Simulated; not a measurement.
CH5As: several calculations on one system

## 1. Relaxation

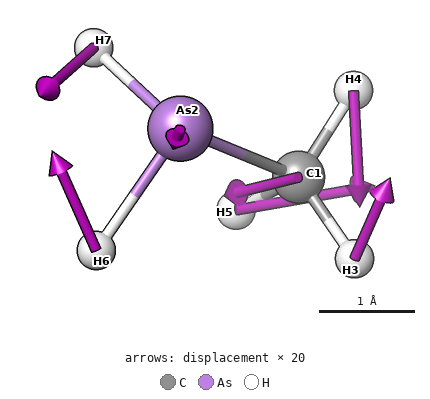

This is a relaxation of CH₅As. The starting structure is drawn; purple arrows show the displacements, magnified 20 times. The two geometries are superimposed by the best rigid fit.

The picture is a ball-and-stick view, seen at a tilt.

The run was meant to prepare an end point of a later path (hydrogen shift) calculation, from a guessed geometry; whether the relaxed structure still is that end point isn't judged here.

These are results of RKS r2SCAN-D4/def2-TZVP, not measurements. Set-up: no spin polarisation; force threshold 0.02 eV/Å; at most 50 steps.

Describe the change and its energy.

Answer. After 3 geometry steps the energy has fallen by 4.50 kcal/mol. The largest force component goes from 1.9 to 0.014 eV/Å. The largest move after the best rigid fit is that of H5, 0.079 Å. Largest moves by element: H 0.079 Å, C 0.063 Å, As 0.017 Å. Near-neighbour distances that change, for instance: C1–H5 1.173 → 1.088 Å, As2–H6 1.566 → 1.523 Å, As2–H7 1.559 → 1.523 Å, C1–H4 1.119 → 1.090 Å. Among the angles between lasting bonds that change: H3–C1–H4 115.8° → 108.5°, As2–C1–H5 106.8° → 112.3°, H3–C1–H5 105.7° → 109.6°.

## 2. Relaxation

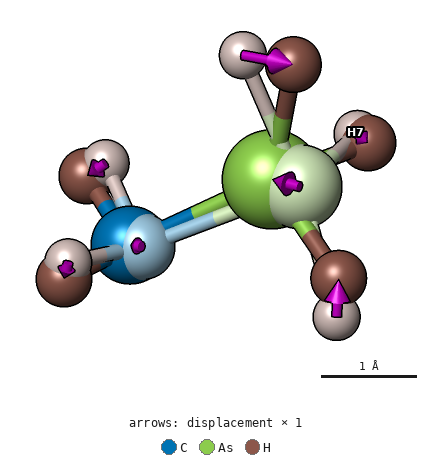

This is a relaxation of CH₅As. The starting structure is drawn faded, the final one solid; purple arrows show the displacements, at their true length. The two geometries are superimposed by the best rigid fit.

Style: ball-and-stick. Shown at a tilt.

The run was meant to prepare an end point of a later path (hydrogen shift) calculation, from a guessed geometry; whether the relaxed structure still is that end point isn't judged here.

Theory: RKS r2SCAN-D4/def2-TZVP.

Input file:
```yaml
crystal:
  periodic: [false, false, false]
  atoms:
    - { symbol: C, position_ang: [-0.0136, -0.7793, -0.2234] }
    - { symbol: As, position_ang: [0.7436, 0.8114, 0.6704] }
    - { symbol: H, position_ang: [-0.2983, -1.5308, 0.4943] }
    - { symbol: H, position_ang: [2.08519, 0.15892, 0.96163] }
    - { symbol: H, position_ang: [-1.011, -0.4364, -0.7363] }
    - { symbol: H, position_ang: [-0.6142, 1.2344, 1.325] }
    - { symbol: H, position_ang: [0.5432, 1.7398, -0.5658] }
basis:
  gaussian: { orbitals: def2-TZVP }
hamiltonian:
  xc: r2scan
  dispersion: d4
relax:
  f_tol: 0.02
  max_steps: 50
```

Run as
```bash
dft run input.yaml --threads 2 --pin off --max-ram 3072MiB --backend cpu --events-out ev --progress --plain --runs-dir out
```

Question: What happened in the run?

Answer: The energy falls by 2.318 eV in 8 geometry steps. Largest force component: 3.3 eV/Å at the start, 0.0084 eV/Å at the end. The atom that moves furthest after the best rigid fit is H6 (0.64 Å). By element the largest moves are H 0.64 Å, As 0.37 Å, C 0.17 Å. Some distances before and after: C1–As2 1.975 → 1.818 Å, C1–H5 1.173 → 1.090 Å, As2–H7 1.559 → 1.502 Å, As2–H4 1.520 → 1.502 Å. Among the angles between lasting bonds that change: H4–As2–H6 143.3° → 97.6°, C1–As2–H6 94.3° → 132.6°, H4–As2–H7 121.4° → 103.9°. Cost: 7.8 s on 2 threads of AMD EPYC 9R45 (Zen 5), with other jobs on the host, peak memory 0.2 GiB.

## 3. Path

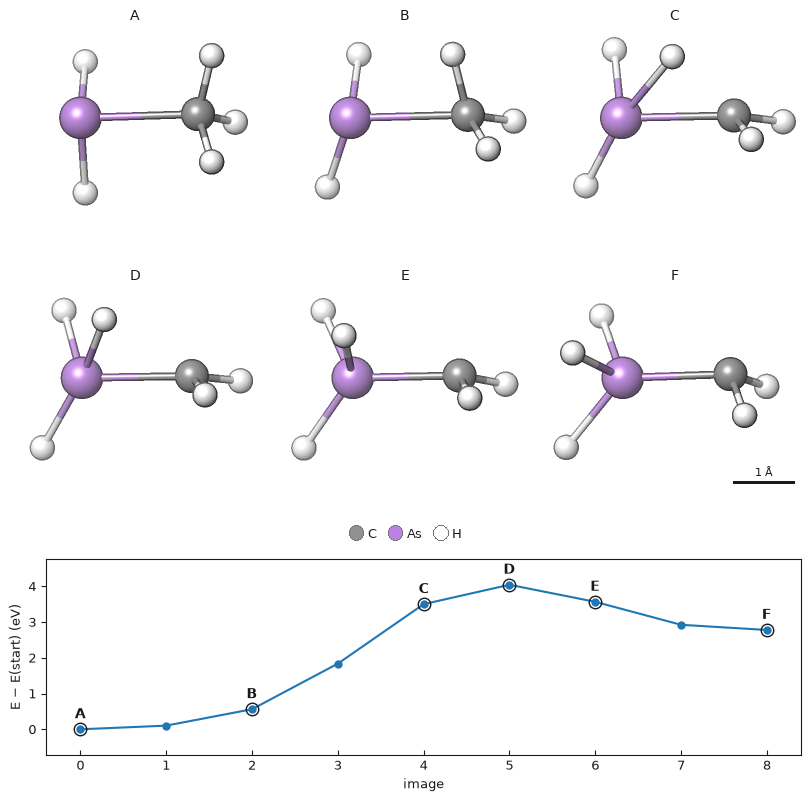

NEB run on CH₅As. Images are numbered from 0 (start) to 8 (end). Frames A to F are images 0, 2, 4, 5, 6, 8. Style: ball-and-stick. Shown at a tilt.

Computed with RKS r2SCAN-D4/def2-TZVP. Settings: 7 movable images; climbing image; force threshold 0.05 eV/Å; iteration limit 60; starting path through a guess of the saddle point.

**What happens along the path, and what is the barrier?**

The energy climbs by 4.04 eV to image 5 and then falls by 1.26 eV, so the end point sits at +2.78 eV. A hydrogen atom shifts from one atom to another. Breaking: C–H (1.09 → 2.74 Å). Forming: As–H (2.54 → 1.50 Å). The band converged in 11 iterations, with a climbing image at the top. At the top, the vibrational analysis gives one imaginary mode (1019i cm⁻¹), as a transition state must have.

The run took 59 s on 2 threads of AMD EPYC 9R45 (Zen 5), on a shared host, peak memory 0.2 GiB.
